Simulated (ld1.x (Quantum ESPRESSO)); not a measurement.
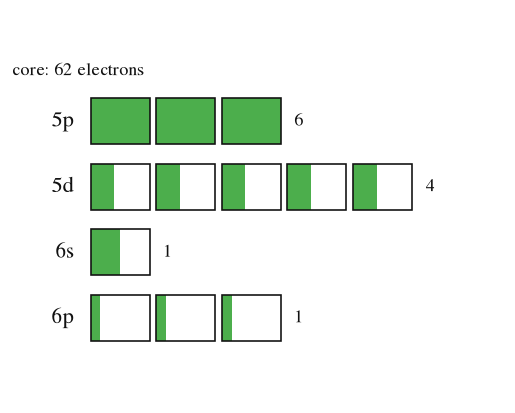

Fig. 1: The valence shells of the reference configuration: a box for each of the 2l + 1 orbitals, shaded by the share of the shell that is filled, with the electron count at the right.

**Run report: W, pseudopotential generation (part 1 of 2)**

- system: tungsten (W, Z = 74), core [Kr] 4d10 4f14 5s2, reference valence 5p6 5d4 6s1 6p1, valence charge 12.
- method: ultrasoft potential, LDA (PZ), scalar-relativistic, made with ld1.x (Quantum ESPRESSO) 7.5

Key numbers:

- outcome: generated, but the overlap operator is not positive, so unusable
- ghost test: ghost state below the valence levels: s at -87.2 eV (d not tested) (spherical-Bessel basis up to 400 Ry, 20 bohr box)
- largest excitation error: -221 meV (all-electron minus pseudo) for 5p6 5d2 6s0 6p0, out of 7 test configurations
- lowest eigenvalue of the overlap operator S in a Bessel basis (separate test): -4.1e+02 (d channel); it is negative, so in a basis up to 400 Ry S is not positive definite
- density cutoff estimated by the generator: 138 Ry
- range over which the phases arctan(r u′/u) at the test radius agree within 0.05 rad (a looser test near the poles than one of phase shifts): s: up to about 2.7 Ry; p: up to about 2.7 Ry; d: up to about 1.4 Ry
- hardware: 1 CPU thread, shared host
- wall time: 3.3 s

Remarks:

The potential has a bound ghost state, so it can't be used as it stands. The d channel couldn't be tested for ghost states or cutoffs, since the overlap operator isn't positive definite there.

The input:
```
 &input
   title='W', zed=74., rel=1, dft='PZ', iswitch=3,
   config='[Xe] 4f14 5d4 6s1 6p1',
   nld=3, rlderiv=3.15, eminld=-5.0, emaxld=5.0, deld=0.02
 /
 &inputp
   pseudotype=3, tm=.true., lloc=-1, rcloc=1.80,
   nlcc=.true., new_core_ps=.true., rcore=1.10,
   which_augfun='PSQ', rmatch_augfun_nc=.true.,
   file_pseudopw='W.UPF', file_wfcaegen='ae.wfc', file_wfcncgen='nc.wfc', file_beta='beta', file_chi='chi', file_wfcusgen='us.wfc'
 /
6
6S  1  0   1.00   0.00  2.55  2.90  0.0
6S  1  0   0.00  -0.20  2.55  2.90  0.0
5P  2  1   6.00   0.00  1.80  2.50  0.0
6P  3  1   1.00   0.00  1.80  2.50  0.0
5D  3  2   4.00   0.00  1.75  2.00  0.0
5D  3  2   0.00   1.95  1.75  2.00  0.0
 &test
   configts(1)='5p6 5d4 6s1 6p1'
 /
```

Input of the test run:
```
 &input
   title='W', zed=74., rel=1, dft='PZ', iswitch=2,
   config='[Xe] 4f14 5d4 6s1 6p1'
 /
 &test
   file_pseudo='W.UPF', nconf=10,
   configts(1)='5p6 5d4 6s1 6p1',
   configts(2)='5p6 5d4 6s2 6p0',
   configts(3)='5p6 5d4 6s1 6p0',
   configts(4)='5p6 5d4 6s0 6p0',
   configts(5)='5p6 5d4 6s1.5 6p0',
   configts(6)='5p6 5d3 6s0 6p0',
   configts(7)='5p6 5d2 6s0 6p0',
   configts(8)='5p6 5d4 6s0 6p2',
   configts(9)='5p6 5d4 6s1 6p1', lsdts(9)=1,
   configts(10)='5p6 5d4 6s2 6p0', lsdts(10)=1
 /
```

Run as:
```bash
ld1.x < W.in > W.out
```

The program's output:
```
     Program LD1 v.7.5
     --------------------------- All-electron run ----------------------------

     W
     scalar relativistic calculation

     atomic number is 74.00
     dft =PZ   lsd =0 sic =0 latt =0  beta=0.20 tr2=1.0E-14
     Exchange-correlation= PZ
                           (   1   1   0   0   0   0   0)
     mesh =1273 r(mesh) =  99.08072 a.u. xmin = -7.00 dx = 0.01250
     1 Ry =  13.60569312 eV, c = 137.03599908

     n l     nl                  e(Ry)          e(Ha)          e(eV)
     1 0     1S 1( 2.00)     -5103.8449     -2551.9225    -69441.3480
     2 0     2S 1( 2.00)      -881.0971      -440.5486    -11987.9371
     2 1     2P 1( 6.00)      -770.8422      -385.4211    -10487.8422
     3 0     3S 1( 2.00)      -202.9766      -101.4883     -2761.6372
     3 1     3P 1( 6.00)      -170.3326       -85.1663     -2317.4937
     4 0     4S 1( 2.00)       -41.9178       -20.9589      -570.3201
     4 1     4P 1( 6.00)       -31.2056       -15.6028      -424.5744
     3 2     3D 1(10.00)      -132.7285       -66.3642     -1805.8632
     5 0     5S 1( 2.00)        -5.9460        -2.9730       -80.8994
     5 1     5P 1( 6.00)        -3.3064        -1.6532       -44.9853
     4 2     4D 1(10.00)       -17.6297        -8.8149      -239.8649
     4 3     4F 1(14.00)        -2.5776        -1.2888       -35.0695
     5 2     5D 1( 4.00)        -0.4486        -0.2243        -6.1040
     6 0     6S 1( 1.00)        -0.5128        -0.2564        -6.9765
     6 1     6P 1( 1.00)        -0.1658        -0.0829        -2.2556

     final scf error:  6.7E-15 reached in  28 iterations

     Etot =  -32265.865880 Ry,  -16132.932940 Ha, -438999.469513 eV

     Ekin =   35550.198767 Ry,   17775.099383 Ha,  483685.094882 eV
     Encl =  -79792.750002 Ry,  -39896.375001 Ha,-1085635.669964 eV
     Eh   =   12603.131160 Ry,    6301.565580 Ha,  171474.334953 eV
     Exc  =    -626.445805 Ry,    -313.222903 Ha,   -8523.229384 eV

     normalization and overlap integrals

     s(1S/1S) =  1.000000  <r> =   0.0184  <r2> =    0.0005  r(max) =   0.0115
     s(2S/2S) =  1.000000  <r> =   0.0776  <r2> =    0.0071  r(max) =   0.0661
     s(2P/2P) =  1.000000  <r> =   0.0695  <r2> =    0.0059  r(max) =   0.0541
     s(3S/3S) =  1.000000  <r> =   0.2012  <r2> =    0.0463  r(max) =   0.1865
     s(3P/3P) =  1.000000  <r> =   0.2014  <r2> =    0.0470  r(max) =   0.1842
     s(4S/4S) =  1.000000  <r> =   0.4498  <r2> =    0.2284  r(max) =   0.4204
     s(4P/4P) =  1.000000  <r> =   0.4783  <r2> =    0.2603  r(max) =   0.4419
     s(3D/3D) =  1.000000  <r> =   0.1824  <r2> =    0.0390  r(max) =   0.1490
     s(5S/5S) =  1.000000  <r> =   1.0662  <r2> =    1.2781  r(max) =   0.9593
     s(5P/5P) =  1.000000  <r> =   1.2485  <r2> =    1.7694  r(max) =   1.0870
     s(4D/4D) =  1.000000  <r> =   0.5116  <r2> =    0.3034  r(max) =   0.4531
     s(4F/4F) =  1.000000  <r> =   0.6077  <r2> =    0.4643  r(max) =   0.4257
     s(5D/5D) =  1.000000  <r> =   2.0185  <r2> =    4.9422  r(max) =   1.4858
     s(6S/6S) =  1.000000  <r> =   3.0879  <r2> =   10.8664  r(max) =   2.6076
     s(6P/6P) =  1.000000  <r> =   4.5058  <r2> =   23.5963  r(max) =   3.6090

     ------------------------ End of All-electron run ------------------------

     --------------------- Generating US pseudopotential ---------------------

      Generating local potential from pseudized AE potential:
      Matching radius rcloc =   1.8000

      Local pseudo, rcloc= 1.815 Estimated cut-off energy=     7.57 Ry

      Computing core charge for nlcc:

       r > 1.10 : true rho core
      Core charge pseudized with two Bessel functions
      Integrated core pseudo-charge :  15.71
      Wfc-us  6S rcutus= 2.918  Estimated cut-off energy=     5.44 Ry
      Wfc-us  6S rcutus= 2.918  Estimated cut-off energy=     6.01 Ry
      Wfc-us  5P rcutus= 2.512  Estimated cut-off energy=    14.15 Ry
      Wfc-us  6P rcutus= 2.512  Estimated cut-off energy=    10.84 Ry
      Wfc-us  5D rcutus= 2.006  Estimated cut-off energy=    28.41 Ry
      Wfc-us  5D rcutus= 2.006  Estimated cut-off energy=    45.13 Ry

     Q pseudized with Bessel functions
     Expected ecutrho=     138.2544 due to l1=  2   l2=  2

     ------------------- End of pseudopotential generation -------------------

     --------------------------- All-electron run ----------------------------

     W
     scalar relativistic calculation

     atomic number is 74.00
     dft =PZ   lsd =0 sic =0 latt =0  beta=0.20 tr2=1.0E-14
     Exchange-correlation= PZ
                           (   1   1   0   0   0   0   0)
     mesh =1273 r(mesh) =  99.08072 a.u. xmin = -7.00 dx = 0.01250
     1 Ry =  13.60569312 eV, c = 137.03599908

     n l     nl                  e(Ry)          e(Ha)          e(eV)
     1 0     1S 1( 2.00)     -5103.8449     -2551.9225    -69441.3480
     2 0     2S 1( 2.00)      -881.0971      -440.5486    -11987.9371
     2 1     2P 1( 6.00)      -770.8422      -385.4211    -10487.8422
     3 0     3S 1( 2.00)      -202.9766      -101.4883     -2761.6372
     3 1     3P 1( 6.00)      -170.3326       -85.1663     -2317.4937
     4 0     4S 1( 2.00)       -41.9178       -20.9589      -570.3201
     4 1     4P 1( 6.00)       -31.2056       -15.6028      -424.5744
     3 2     3D 1(10.00)      -132.7285       -66.3642     -1805.8632
     5 0     5S 1( 2.00)        -5.9460        -2.9730       -80.8994
     5 1     5P 1( 6.00)        -3.3064        -1.6532       -44.9853
     4 2     4D 1(10.00)       -17.6297        -8.8149      -239.8649
     4 3     4F 1(14.00)        -2.5776        -1.2888       -35.0695
     5 2     5D 1( 4.00)        -0.4486        -0.2243        -6.1040
     6 0     6S 1( 1.00)        -0.5128        -0.2564        -6.9765
     6 1     6P 1( 1.00)        -0.1658        -0.0829        -2.2556

     final scf error:  6.7E-15 reached in  28 iterations

     Etot =  -32265.865880 Ry,  -16132.932940 Ha, -438999.469513 eV

     Ekin =   35550.198767 Ry,   17775.099383 Ha,  483685.094882 eV
     Encl =  -79792.750002 Ry,  -39896.375001 Ha,-1085635.669964 eV
     Eh   =   12603.131160 Ry,    6301.565580 Ha,  171474.334953 eV
     Exc  =    -626.445805 Ry,    -313.222903 Ha,   -8523.229384 eV

     normalization and overlap integrals

     s(1S/1S) =  1.000000  <r> =   0.0184  <r2> =    0.0005  r(max) =   0.0115
     s(2S/2S) =  1.000000  <r> =   0.0776  <r2> =    0.0071  r(max) =   0.0661
     s(2P/2P) =  1.000000  <r> =   0.0695  <r2> =    0.0059  r(max) =   0.0541
     s(3S/3S) =  1.000000  <r> =   0.2012  <r2> =    0.0463  r(max) =   0.1865
     s(3P/3P) =  1.000000  <r> =   0.2014  <r2> =    0.0470  r(max) =   0.1842
     s(4S/4S) =  1.000000  <r> =   0.4498  <r2> =    0.2284  r(max) =   0.4204
     s(4P/4P) =  1.000000  <r> =   0.4783  <r2> =    0.2603  r(max) =   0.4419
     s(3D/3D) =  1.000000  <r> =   0.1824  <r2> =    0.0390  r(max) =   0.1490
     s(5S/5S) =  1.000000  <r> =   1.0662  <r2> =    1.2781  r(max) =   0.9593
     s(5P/5P) =  1.000000  <r> =   1.2485  <r2> =    1.7694  r(max) =   1.0870
     s(4D/4D) =  1.000000  <r> =   0.5116  <r2> =    0.3034  r(max) =   0.4531
     s(4F/4F) =  1.000000  <r> =   0.6077  <r2> =    0.4643  r(max) =   0.4257
     s(5D/5D) =  1.000000  <r> =   2.0185  <r2> =    4.9422  r(max) =   1.4858
     s(6S/6S) =  1.000000  <r> =   3.0879  <r2> =   10.8664  r(max) =   2.6076
     s(6P/6P) =  1.000000  <r> =   4.5058  <r2> =   23.5963  r(max) =   3.6090

     ------------------------ End of All-electron run ------------------------

     Computing logarithmic derivative in   3.16516
     Computing logarithmic derivative in   3.16516
     Computing the partial wave expansion
     R is outside the sphere for l=    0 j= 0.00
     R is outside the sphere for l=    0 j= 0.00
     R is outside the sphere for l=    1 j= 0.00
     R is outside the sphere for l=    1 j= 0.00
     R is outside the sphere for l=    2 j= 0.00
     R is outside the sphere for l=    2 j= 0.00

     ---------------------- Testing the pseudopotential ----------------------

     W
     scalar relativistic calculation

     atomic number is 74.00   valence charge is 12.00
     dft =PZ   lsd =0 sic =0 latt =0  beta=0.20 tr2=1.0E-14
     mesh =1273 r(mesh) =  99.08072 xmin = -7.00 dx = 0.01250

     n l     nl             e AE (Ry)        e PS (Ry)    De AE-PS (Ry)
     2 1     5P   1( 6.00)       -3.30636       -3.30634       -0.00001
     3 2     5D   1( 4.00)       -0.44864       -0.44863       -0.00001
     1 0     6S   1( 1.00)       -0.51276       -0.51276       -0.00000
     3 1     6P   1( 1.00)       -0.16578       -0.16578       -0.00000

     eps = 7.6E-15  iter =  4

     Etot =  -32265.865880 Ry,  -16132.932940 Ha, -438999.469513 eV
     Etotps =  -129.540382 Ry,     -64.770191 Ha,   -1762.486681 eV

     Ekin =      19.495017 Ry,       9.747509 Ha,     265.243224 eV
     Encl =    -187.780659 Ry,     -93.890329 Ha,   -2554.886016 eV
     Ehrt =      72.941066 Ry,      36.470533 Ha,     992.413761 eV
     Ecxc =     -52.637472 Ry,     -26.318736 Ha,    -716.169289 eV
     (Ecc =     -36.208892 Ry,     -18.104446 Ha,    -492.647069 eV)
     Epseu=      18.441665 Ry,       9.220833 Ha,     250.911640 eV

     ---------------------- End of pseudopotential test ----------------------
```

Output of the test run (extracts):
```
     ---------------------- Testing the pseudopotential ----------------------

     W
     scalar relativistic calculation

     atomic number is 74.00   valence charge is 12.00
     dft =PZ   lsd =0 sic =0 latt =0  beta=0.20 tr2=1.0E-14
     mesh =1273 r(mesh) =  99.08072 xmin = -7.00 dx = 0.01250

     n l     nl             e AE (Ry)        e PS (Ry)    De AE-PS (Ry)
     2 1     5P   1( 6.00)       -3.30636       -3.30634       -0.00001
     3 2     5D   1( 4.00)       -0.44864       -0.44863       -0.00001
     1 0     6S   1( 1.00)       -0.51276       -0.51276       -0.00000
     3 1     6P   1( 1.00)       -0.16578       -0.16578       -0.00000

     eps = 7.6E-15  iter =  4

     Etot =  -32265.865880 Ry,  -16132.932940 Ha, -438999.469512 eV
     Etotps =  -129.540382 Ry,     -64.770191 Ha,   -1762.486681 eV

     Ekin =      19.495017 Ry,       9.747509 Ha,     265.243224 eV
     Encl =    -187.780659 Ry,     -93.890329 Ha,   -2554.886016 eV
     Ehrt =      72.941066 Ry,      36.470533 Ha,     992.413761 eV
     Ecxc =     -52.637472 Ry,     -26.318736 Ha,    -716.169289 eV
     (Ecc =     -36.208892 Ry,     -18.104446 Ha,    -492.647069 eV)
     Epseu=      18.441665 Ry,       9.220833 Ha,     250.911640 eV

     ---------------------- End of pseudopotential test ----------------------

     ---------------------- Testing the pseudopotential ----------------------

     W
     scalar relativistic calculation

     atomic number is 74.00   valence charge is 12.00
     dft =PZ   lsd =0 sic =0 latt =0  beta=0.20 tr2=1.0E-14
     mesh =1273 r(mesh) =  99.08072 xmin = -7.00 dx = 0.01250

     n l     nl             e AE (Ry)        e PS (Ry)    De AE-PS (Ry)
     2 1     5P   1( 6.00)       -3.18856       -3.19280        0.00424
     3 2     5D   1( 4.00)       -0.34408       -0.34457        0.00049
     1 0     6S   1( 2.00)       -0.43445       -0.43416       -0.00029
     3 1     6P   1( 0.00)       -0.10788       -0.10813        0.00024

     eps = 1.8E-15  iter = 16

     Etot =  -32266.202045 Ry,  -16133.101022 Ha, -439004.043264 eV
     Etotps =  -129.876335 Ry,     -64.938167 Ha,   -1767.057554 eV
     dEtot_ae =      -0.336165 Ry
     dEtot_ps =      -0.335953 Ry,   Delta E=      -0.000212 Ry

     Ekin =      19.099140 Ry,       9.549570 Ha,     259.857040 eV
     Encl =    -189.086821 Ry,     -94.543410 Ha,   -2572.657257 eV
     Ehrt =      74.229016 Ry,      37.114508 Ha,    1009.937211 eV
     Ecxc =     -52.740239 Ry,     -26.370119 Ha,    -717.567505 eV
     (Ecc =     -36.208892 Ry,     -18.104446 Ha,    -492.647069 eV)
     Epseu=      18.622569 Ry,       9.311284 Ha,     253.372957 eV

     ---------------------- End of pseudopotential test ----------------------

     ---------------------- Testing the pseudopotential ----------------------

     W
     scalar relativistic calculation

     atomic number is 74.00   valence charge is 12.00
     dft =PZ   lsd =0 sic =0 latt =0  beta=0.20 tr2=1.0E-14
     mesh =1273 r(mesh) =  99.08072 xmin = -7.00 dx = 0.01250

     n l     nl             e AE (Ry)        e PS (Ry)    De AE-PS (Ry)
     2 1     5P   1( 6.00)       -3.74575       -3.74853        0.00277
     3 2     5D   1( 4.00)       -0.88178       -0.88221        0.00042
     1 0     6S   1( 1.00)       -0.91774       -0.91772       -0.00002
     3 1     6P   1( 0.00)       -0.51435       -0.51471        0.00036

     eps = 7.9E-15  iter = 11

     Etot =  -32265.530750 Ry,  -16132.765375 Ha, -438994.909832 eV
     Etotps =  -129.205003 Ry,     -64.602501 Ha,   -1757.923618 eV
     dEtot_ae =       0.335130 Ry
     dEtot_ps =       0.335379 Ry,   Delta E=      -0.000249 Ry

     Ekin =      19.554017 Ry,       9.777008 Ha,     266.045953 eV
     Encl =    -182.475433 Ry,     -91.237717 Ha,   -2482.704748 eV
     Ehrt =      67.901395 Ry,      33.950697 Ha,     923.845536 eV
     Ecxc =     -52.353358 Ry,     -26.176679 Ha,    -712.303726 eV
     (Ecc =     -36.208892 Ry,     -18.104446 Ha,    -492.647069 eV)
     Epseu=      18.168377 Ry,       9.084189 Ha,     247.193366 eV

     ---------------------- End of pseudopotential test ----------------------

     ---------------------- Testing the pseudopotential ----------------------

     W
     scalar relativistic calculation

     atomic number is 74.00   valence charge is 12.00
     dft =PZ   lsd =0 sic =0 latt =0  beta=0.20 tr2=1.0E-14
     mesh =1273 r(mesh) =  99.08072 xmin = -7.00 dx = 0.01250

     n l     nl             e AE (Ry)        e PS (Ry)    De AE-PS (Ry)
     2 1     5P   1( 6.00)       -4.37943       -4.38004        0.00061
     3 2     5D   1( 4.00)       -1.48452       -1.48510        0.00058
     1 0     6S   1( 0.00)       -1.44383       -1.44475        0.00091
     3 1     6P   1( 0.00)       -0.96813       -0.96900        0.00087

     eps = 8.0E-15  iter =  7

     Etot =  -32264.352829 Ry,  -16132.176414 Ha, -438978.883401 eV
     Etotps =  -128.026339 Ry,     -64.013170 Ha,   -1741.887085 eV
     dEtot_ae =       1.513051 Ry
     dEtot_ps =       1.514042 Ry,   Delta E=      -0.000991 Ry

     Ekin =      19.954106 Ry,       9.977053 Ha,     271.489449 eV
     Encl =    -174.933651 Ry,     -87.466825 Ha,   -2380.093572 eV
     Ehrt =      61.308007 Ry,      30.654004 Ha,     834.137933 eV
     Ecxc =     -51.933314 Ry,     -25.966657 Ha,    -706.588726 eV
     (Ecc =     -36.208892 Ry,     -18.104446 Ha,    -492.647069 eV)
     Epseu=      17.578511 Ry,       8.789256 Ha,     239.167832 eV

     ---------------------- End of pseudopotential test ----------------------

     ---------------------- Testing the pseudopotential ----------------------

     W
     scalar relativistic calculation

     atomic number is 74.00   valence charge is 12.00
     dft =PZ   lsd =0 sic =0 latt =0  beta=0.20 tr2=1.0E-14
     mesh =1273 r(mesh) =  99.08072 xmin = -7.00 dx = 0.01250

     n l     nl             e AE (Ry)        e PS (Ry)    De AE-PS (Ry)
     2 1     5P   1( 6.00)       -3.45625       -3.45978        0.00353
     3 2     5D   1( 4.00)       -0.60348       -0.60391        0.00042
     1 0     6S   1( 1.50)       -0.66924       -0.66903       -0.00021
     3 1     6P   1( 0.00)       -0.30276       -0.30304        0.00028

     eps = 2.0E-15  iter = 18

     Etot =  -32265.926859 Ry,  -16132.963430 Ha, -439000.299179 eV
     Etotps =  -129.601175 Ry,     -64.800588 Ha,   -1763.313820 eV
     dEtot_ae =      -0.060979 Ry
     dEtot_ps =      -0.060794 Ry,   Delta E=      -0.000186 Ry

     Ekin =      19.333897 Ry,       9.666949 Ha,     263.051076 eV
     Encl =    -185.914703 Ry,     -92.957352 Ha,   -2529.498399 eV
     Ehrt =      71.120337 Ry,      35.560169 Ha,     967.641484 eV
     Ecxc =     -52.553734 Ry,     -26.276867 Ha,    -715.029983 eV
     (Ecc =     -36.208892 Ry,     -18.104446 Ha,    -492.647069 eV)
     Epseu=      18.413028 Ry,       9.206514 Ha,     250.522002 eV

     ---------------------- End of pseudopotential test ----------------------

     ---------------------- Testing the pseudopotential ----------------------

     W
     scalar relativistic calculation

     atomic number is 74.00   valence charge is 12.00
     dft =PZ   lsd =0 sic =0 latt =0  beta=0.20 tr2=1.0E-14
     mesh =1273 r(mesh) =  99.08072 xmin = -7.00 dx = 0.01250

     n l     nl             e AE (Ry)        e PS (Ry)    De AE-PS (Ry)
     2 1     5P   1( 6.00)       -5.30034       -5.31645        0.01612  !
     3 2     5D   1( 3.00)       -2.31051       -2.31732        0.00681  !
     1 0     6S   1( 0.00)       -2.10629       -2.10705        0.00076
     3 1     6P   1( 0.00)       -1.53902       -1.54493        0.00591  !

     eps = 6.7E-15  iter = 15

     Etot =  -32262.463559 Ry,  -16131.231779 Ha, -438953.178571 eV
     Etotps =  -126.133351 Ry,     -63.066676 Ha,   -1716.131673 eV
     dEtot_ae =       3.402321 Ry
     dEtot_ps =       3.407030 Ry,   Delta E=      -0.004709 Ry

     Ekin =      17.715750 Ry,       8.857875 Ha,     241.035062 eV
     Encl =    -163.163814 Ry,     -81.581907 Ha,   -2219.956787 eV
     Ehrt =      52.571598 Ry,      26.285799 Ha,     715.273023 eV
     Ecxc =     -51.046400 Ry,     -25.523200 Ha,    -694.521651 eV
     (Ecc =     -36.208892 Ry,     -18.104446 Ha,    -492.647069 eV)
     Epseu=      17.789515 Ry,       8.894757 Ha,     242.038680 eV

     ---------------------- End of pseudopotential test ----------------------
```

(Continued in part 2.)
